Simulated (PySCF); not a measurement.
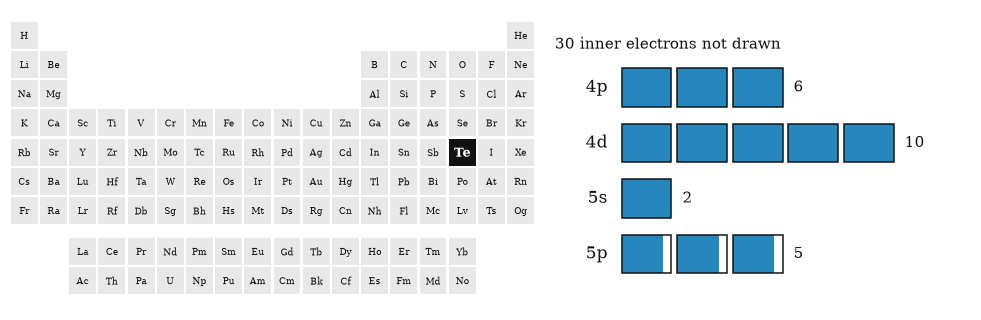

Fig. 1: Left, the place of tellurium in the periodic table; right, the outer shells of the nominal configuration: a box for each of the 2l + 1 orbitals, shaded by the share of the shell that is filled, with the electron count at the right.

Atomic calculation for Te⁻

- system: Te⁻, configuration 1s2 2s2 2p6 3s2 3p6 3d10 4s2 4p6 4d10 5s2 5p5, multiplicity 2.
- method: unrestricted PBE0, aug-cc-pwCVDZ-PP with ECP28, scalar-relativistic core potential (PySCF)

Input:
```python
from pyscf import gto, scf, dft, mp, cc
mol = gto.M(atom="Te 0 0 0", charge=-1, spin=1, symmetry="D2h",
            basis="aug-cc-pwCVDZ-PP",
            ecp="aug-cc-pwCVDZ-PP")
mf = dft.UKS(mol, xc="PBE0")
mf.irrep_nelec = {'Ag': (4, 4), 'B1g': (1, 1), 'B2g': (1, 1), 'B3g': (1, 1), 'B1u': (2, 2), 'B2u': (2, 2), 'B3u': (2, 1)}
mf.kernel()
```

The script is an equivalent of what the driver set up; the driver started from orbitals of its own, so the log can be shorter than this script's would be, and it computed the properties (radii, ⟨L²⟩, response) afterwards. It held the occupations shell by shell, which the script's counts by irreducible representation don't always enforce.

Hardware: 1 CPU thread, shared host.

The program's output (extracts):
```
damping factor = 0
level_shift factor = 0
DIIS = <class 'pyscf.scf.diis.CDIIS'>
diis_start_cycle = 1
diis_space = 10
diis_damp = 0
SCF conv_tol = 1e-09
SCF conv_tol_grad = None
number electrons alpha = 13  beta = 12
XC functionals = PBE0
    C. Adamo and V. Barone.,  J. Chem. Phys. 110, 6158 (1999)
    M. Ernzerhof and G. E. Scuseria.,  J. Chem. Phys. 110, 5029 (1999)
cycle= 1 E= -268.063621635408  delta_E= -0.00524  |g|= 0.0165  |ddm|= 0.676
cycle= 2 E= -268.063759758543  delta_E= -0.000138  |g|= 0.0133  |ddm|= 0.0924
cycle= 3 E= -268.063890267004  delta_E= -0.000131  |g|= 0.00445  |ddm|= 0.0471
cycle= 4 E= -268.063894980715  delta_E= -4.71e-06  |g|= 0.000447  |ddm|= 0.00806
cycle= 5 E= -268.063895483475  delta_E= -5.03e-07  |g|= 0.000103  |ddm|= 0.00284
cycle= 6 E= -268.063895528216  delta_E= -4.47e-08  |g|= 1.26e-05  |ddm|= 0.0011
cycle= 7 E= -268.063895528661  delta_E= -4.45e-10  |g|= 1.19e-06  |ddm|= 0.000121
converged SCF energy = -268.063895528661  <S^2> = 0.75303026  2S+1 = 2.003028
```

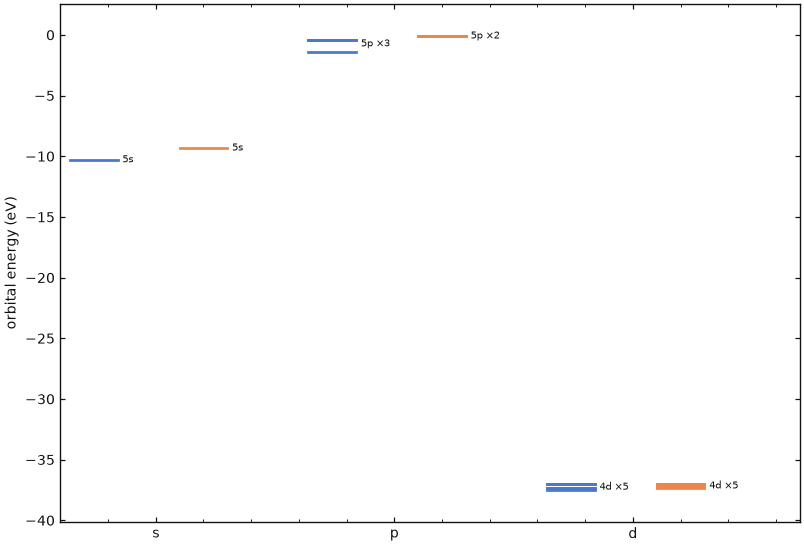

Fig. 2: Orbital energies of the mean field, from the top down to −37.5 eV, by angular momentum, α spin at the left of each column and β at the right; ×n counts the orbitals under one label. The highest filled orbital is 5p β at −0.0810 eV, the lowest empty one p β at 1.81 eV.

Key numbers:

| quantity | value |
| --- | --- |
| outcome | converged |
| total energy (valence electrons, under a core potential) | −268.063896 hartree |
| ⟨S²⟩ | 0.753 |
| ⟨L²⟩ | 2.02 |
| SCF iterations | 7 |
| CPU time | 0.8 s (integrals apart) |
